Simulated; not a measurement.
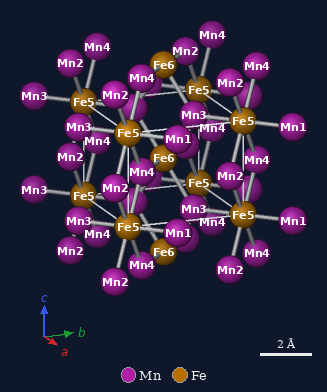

This is the input geometry for a relaxation of solid Mn2Fe (built on the rutile_136 type). A ball-and-stick model of the cell of the calculation, seen slightly off an axis.

Case: rutile type (P4_2/mnm, No. 136).

All numbers below come from DFT PBE, scalar-relativistic, plane waves, PAW.

Input
```yaml
crystal:
  lattice:
    - [4.9188086949, 0.0, 0.0]
    - [0.0, 4.9188086949, 0.0]
    - [0.0, 0.0, 3.8793407961]
  atoms:
    - { symbol: Mn, position: [0.310953808, 0.310953808, 0.0], spin: 3.14 }
    - { symbol: Mn, position: [0.189046192, 0.810953808, 0.5], spin: 3.14 }
    - { symbol: Mn, position: [0.689046192, 0.689046192, 0.0], spin: 3.14 }
    - { symbol: Mn, position: [0.810953808, 0.189046192, 0.5], spin: 3.14 }
    - { symbol: Fe, position: [0.0, 0.0, 0.0], spin: -0.6 }
    - { symbol: Fe, position: [0.5, 0.5, 0.5], spin: -0.6 }
basis:
  ecutwfc: 420
kpoints:
  mp_grid: { grid: [8, 8, 10] }
hamiltonian:
  xc: pbe
scf:
  occupations: { method: gaussian, width: 0.1 }
output:
  forces: true
  stress: true
  eigenvalues: true
  populations: true
magnetization:
  spin_polarized: true
relax:
  adjacent_minimum: "off"
  f_tol: 0.01
  max_steps: 80
  cell: { stress_tol: 0.05 }
```

Launched with:
```bash
dft run input.yaml --threads 1 --pin off --max-ram 2560MiB --backend cpu --events-out ev --progress --plain --runs-dir out
```

**Where does the relaxation end?**

Over 4 accepted moves (5 points after the start) the energy falls by 1.6 meV per cell of the calculation. The largest force component goes from 0.0031 to under 0.0001 eV/Å. Pressure: −0.07 GPa at the start and 0.00 GPa at the end. The SCF was repeated once at an unchanged geometry on a basis and grid sized afresh for the cell, which shifted the energy by 0.1 meV per cell of the calculation at most. The largest moves relative to the cell, 0.004 Å, are those of Mn1, Mn2, Mn3 and Mn4. Mn1 goes along [1 1 0]. Fe stays in place. The drawn cell changes as follows: a = b 4.919 → 4.892 Å (−0.5 %), c 3.879 → 3.908 Å (+0.7 %); the volume changes by −0.4 %. Among the contacts that change: Mn1–Mn3 2.630 → 2.608 Å, Mn1–Fe5 2.163 → 2.155 Å, Mn1–Fe6 2.343 → 2.349 Å. The space group stays P4_2/mnm (No. 136). The run may lie on a higher electronic state than the lowest, so the end point isn't shown to be the ground-state structure.

History of the run:

```csv
step,"E − E(0), meV/atom","largest force component, eV/Å","pressure, GPa","volume, Å³/atom",note
0,0.00,0.0031,-0.07,15.643,
1,-0.11,0.0047,-0.04,15.630,
2,-0.20,0.0314,-0.12,15.590,
3,-0.28,0.0051,0.09,15.569,
4,-0.28,0.0001,0.00,15.587,
5,-0.26,0.0001,0.00,15.587,"same geometry, new basis"
```

The structure at the end:

```
Mn Fe
1.0
     4.89210    0.00000    0.00000
     0.00000    4.89210    0.00000
     0.00000    0.00000    3.90762
Mn Fe
4 2
Direct
  0.31154 0.31154 0.00000
  0.18846 0.81154 0.50000
  0.68846 0.68846 0.00000
  0.81154 0.18846 0.50000
  0.00000 0.00000 0.00000
  0.50000 0.50000 0.50000
```

Time and hardware: the PBE cell relaxation behind this (6 atoms in its input) took 11 min of wall time on one thread of Arm Neoverse V1, with a peak memory of 0.98 GiB. The host was shared with other jobs. The program was a development build.
